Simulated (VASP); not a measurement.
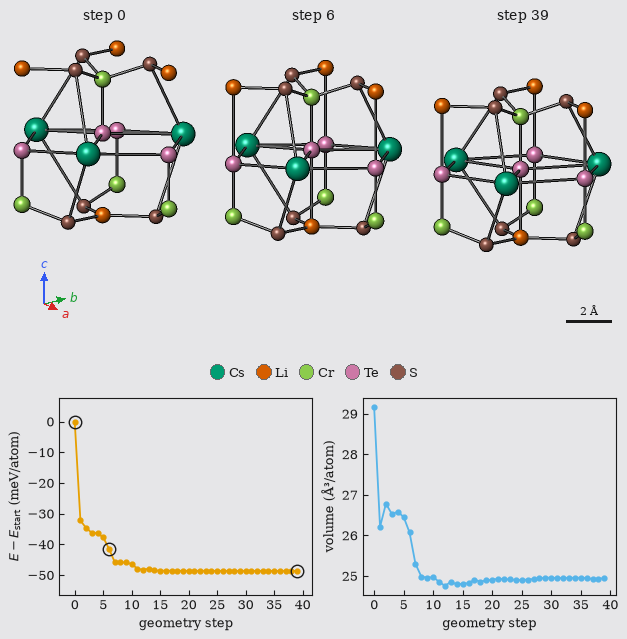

Frames of a relaxation of a crystal of CsLiCr2Te2S3 (a generated structure, set up in R32), marked on the history of the run. A ball-and-stick model of the atoms within 5.0 Å of the atom that moves most (axes of the conventional cell (3 times the calculation's cell)), seen slightly off an axis. Lengths and directions refer to the drawn axes.

The run lets cell and atoms move.

Level of theory: Kohn-Sham DFT of a periodic cell, LDA, VASP PAW LDA potentials, recommended (VASP 6.6.1).

The input:
```
SYSTEM = CsLiCr2Te2S3
  ALGO = Normal
  EDIFF = 1E-6
  EDIFFG = -0.005
  ENCUT = 600
  GGA = CA
  IBRION = 2
  ISIF = 3
  ISMEAR = -1
  ISPIN = 2
  KPAR = 4
  LASPH = .TRUE.
  LCHARG = .FALSE.
  LMAXMIX = 4
  LORBIT = 11
  LREAL = .FALSE.
  LWAVE = .FALSE.
  MAGMOM = 0 0 3 3 0 0 0 0 0
  NELM = 150
  NSW = 40
  PREC = Accurate
  SIGMA = 0.05
```

Run as
```bash
cat potpaw_LDA.64/Cs_sv/POTCAR potpaw_LDA.64/Li_sv/POTCAR potpaw_LDA.64/Cr_pv/POTCAR potpaw_LDA.64/Te/POTCAR potpaw_LDA.64/S/POTCAR > POTCAR
mpirun -np 4 vasp_std > vasp.out
```

What happens along the run?

Answer. The relaxation stopped without meeting its thresholds, so the last structure isn't shown to be converged. The largest moves relative to the cell, 0.25 Å, are those of Te atoms. By element the largest moves are Te 0.25 Å, Cr 0.06 Å, S 0.04 Å. Li and Cs stay in place. The drawn cell changes as follows: a = b 6.639 → 6.466 Å (−2.6 %), c 20.639 → 18.598 Å (−9.9 %); the volume changes by −14.5 %. Among the contacts that change: Li–Te 3.713 → 3.099 Å, Cs–S 4.040 → 3.714 Å, Cs–Te 3.843 → 3.733 Å, Cr–S 2.238 → 2.167 Å. Among the angles between lasting bonds that change: Cs–Te–Cr 94.1° → 90.0°. The space group stays R32 (No. 155). The energy falls by 48.6 meV per atom in 39 geometry steps. The largest force component goes from 0.51 to 0.0093 eV/Å. Pressure: −3.99 GPa at the start and 0.01 GPa at the end. The volume changes by over a tenth within one run on a fixed set of plane waves, so the end point should be relaxed again from the new cell. From step 0 to 6: Te atoms move most (0.06 Å), volume −10.6 %, energy −41.4 meV per atom. From step 6 to 39: Te atoms move most (0.19 Å), volume −4.3 %, energy −7.3 meV per atom.

```json
{"step": "0", "E − E(0), meV/atom": "0.00", "largest force component, eV/Å": "0.5133", "pressure, GPa": "-3.99", "volume, Å³/atom": "29.175"}
{"step": "1", "E − E(0), meV/atom": "-32.20", "largest force component, eV/Å": "0.8573", "pressure, GPa": "1.07", "volume, Å³/atom": "26.214"}
{"step": "2", "E − E(0), meV/atom": "-34.64", "largest force component, eV/Å": "0.5302", "pressure, GPa": "-0.15", "volume, Å³/atom": "26.783"}
{"step": "3", "E − E(0), meV/atom": "-36.21", "largest force component, eV/Å": "0.2640", "pressure, GPa": "-0.06", "volume, Å³/atom": "26.531"}
{"step": "4", "E − E(0), meV/atom": "-36.32", "largest force component, eV/Å": "0.1650", "pressure, GPa": "-0.08", "volume, Å³/atom": "26.584"}
{"step": "5", "E − E(0), meV/atom": "-37.71", "largest force component, eV/Å": "0.1613", "pressure, GPa": "-0.08", "volume, Å³/atom": "26.457"}
{"step": "6", "E − E(0), meV/atom": "-41.36", "largest force component, eV/Å": "0.1550", "pressure, GPa": "-0.07", "volume, Å³/atom": "26.074"}
{"step": "7", "E − E(0), meV/atom": "-45.64", "largest force component, eV/Å": "0.1600", "pressure, GPa": "0.09", "volume, Å³/atom": "25.301"}
{"step": "8", "E − E(0), meV/atom": "-45.84", "largest force component, eV/Å": "0.1595", "pressure, GPa": "0.19", "volume, Å³/atom": "24.985"}
{"step": "9", "E − E(0), meV/atom": "-45.85", "largest force component, eV/Å": "0.4289", "pressure, GPa": "-0.37", "volume, Å³/atom": "24.959"}
{"step": "10", "E − E(0), meV/atom": "-46.41", "largest force component, eV/Å": "0.2424", "pressure, GPa": "-0.09", "volume, Å³/atom": "24.973"}
{"step": "12", "E − E(0), meV/atom": "-48.29", "largest force component, eV/Å": "0.0821", "pressure, GPa": "0.17", "volume, Å³/atom": "24.758"}
{"step": "13", "E − E(0), meV/atom": "-47.87", "largest force component, eV/Å": "0.2629", "pressure, GPa": "-0.27", "volume, Å³/atom": "24.858"}
{"step": "15", "E − E(0), meV/atom": "-48.55", "largest force component, eV/Å": "0.0201", "pressure, GPa": "0.04", "volume, Å³/atom": "24.810"}
{"step": "16", "E − E(0), meV/atom": "-48.57", "largest force component, eV/Å": "0.0292", "pressure, GPa": "0.06", "volume, Å³/atom": "24.823"}
{"step": "18", "E − E(0), meV/atom": "-48.58", "largest force component, eV/Å": "0.0309", "pressure, GPa": "0.00", "volume, Å³/atom": "24.861"}
{"step": "19", "E − E(0), meV/atom": "-48.59", "largest force component, eV/Å": "0.0172", "pressure, GPa": "-0.02", "volume, Å³/atom": "24.894"}
{"step": "21", "E − E(0), meV/atom": "-48.60", "largest force component, eV/Å": "0.0279", "pressure, GPa": "-0.05", "volume, Å³/atom": "24.934"}
{"step": "22", "E − E(0), meV/atom": "-48.60", "largest force component, eV/Å": "0.0240", "pressure, GPa": "-0.06", "volume, Å³/atom": "24.924"}
{"step": "24", "E − E(0), meV/atom": "-48.61", "largest force component, eV/Å": "0.0161", "pressure, GPa": "0.01", "volume, Å³/atom": "24.905"}
{"step": "25", "E − E(0), meV/atom": "-48.61", "largest force component, eV/Å": "0.0188", "pressure, GPa": "0.04", "volume, Å³/atom": "24.900"}
{"step": "27", "E − E(0), meV/atom": "-48.62", "largest force component, eV/Å": "0.0207", "pressure, GPa": "0.02", "volume, Å³/atom": "24.925"}
{"step": "28", "E − E(0), meV/atom": "-48.63", "largest force component, eV/Å": "0.0121", "pressure, GPa": "0.00", "volume, Å³/atom": "24.940"}
{"step": "30", "E − E(0), meV/atom": "-48.63", "largest force component, eV/Å": "0.0062", "pressure, GPa": "-0.04", "volume, Å³/atom": "24.958"}
{"step": "31", "E − E(0), meV/atom": "-48.63", "largest force component, eV/Å": "0.0088", "pressure, GPa": "-0.03", "volume, Å³/atom": "24.949"}
{"step": "33", "E − E(0), meV/atom": "-48.63", "largest force component, eV/Å": "0.0074", "pressure, GPa": "-0.02", "volume, Å³/atom": "24.956"}
{"step": "34", "E − E(0), meV/atom": "-48.63", "largest force component, eV/Å": "0.0067", "pressure, GPa": "-0.02", "volume, Å³/atom": "24.957"}
{"step": "36", "E − E(0), meV/atom": "-48.63", "largest force component, eV/Å": "0.0066", "pressure, GPa": "-0.02", "volume, Å³/atom": "24.950"}
{"step": "37", "E − E(0), meV/atom": "-48.63", "largest force component, eV/Å": "0.0215", "pressure, GPa": "0.01", "volume, Å³/atom": "24.927"}
{"step": "39", "E − E(0), meV/atom": "-48.63", "largest force component, eV/Å": "0.0093", "pressure, GPa": "0.01", "volume, Å³/atom": "24.943"}
```

Time and hardware: the LDA cell relaxation behind this (9 atoms in its input) lasted 50 min of wall time on 4 MPI ranks of Intel Xeon 6975P-C (Granite Rapids). The host was shared, so the time is rough.
